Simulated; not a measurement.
# Hf/AlN/Hf, plane by plane

A film of AlN between Hf on both sides, with empty space beyond the electrodes. The atoms were relaxed with PBE.

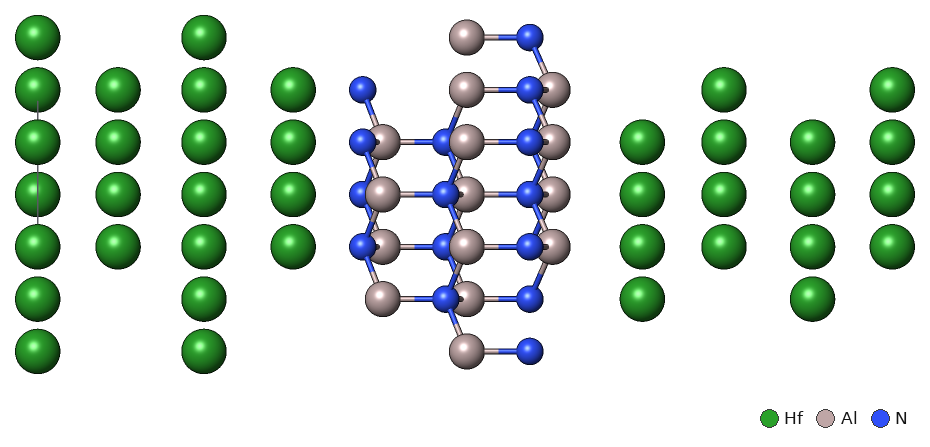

AlN has the zinc-blende structure here. Left to right the picture shows four planes of Hf, six planes that each hold Al or N, and four planes of Hf. From its first to its last plane the AlN film measures 5.73 Å. Next to it the electrodes' nearest planes stand 2.10 Å away on the left and 2.71 Å on the right. To share one net in the plane, the materials are stretched (+) or compressed (−) along the interface: Hf by −1.4 % and AlN by +1.4 %.

| plane | atoms | distance to the next (Å) |
| --- | --- | --- |
| 1 | 1 Hf | 2.42 |
| 2 | 1 Hf | 2.59 |
| 3 | 1 Hf | 2.69 |
| 4 | 1 Hf | 2.10 |
| 5 | 1 N | 0.61 |
| 6 | 1 Al | 1.90 |
| 7 | 1 N | 0.64 |
| 8 | 1 Al | 1.90 |
| 9 | 1 N | 0.69 |
| 10 | 1 Al | 2.71 |
| 11 | 1 Hf | 2.46 |
| 12 | 1 Hf | 2.67 |
| 13 | 1 Hf | 2.40 |
| 14 | 1 Hf |  |

Run time: 74 s on 4 threads of Arm Neoverse V1, shared host (relaxation of atoms, PBE, Hf8Al3N3, 14 atoms, k-mesh 8×8×1, cutoff 420 eV).
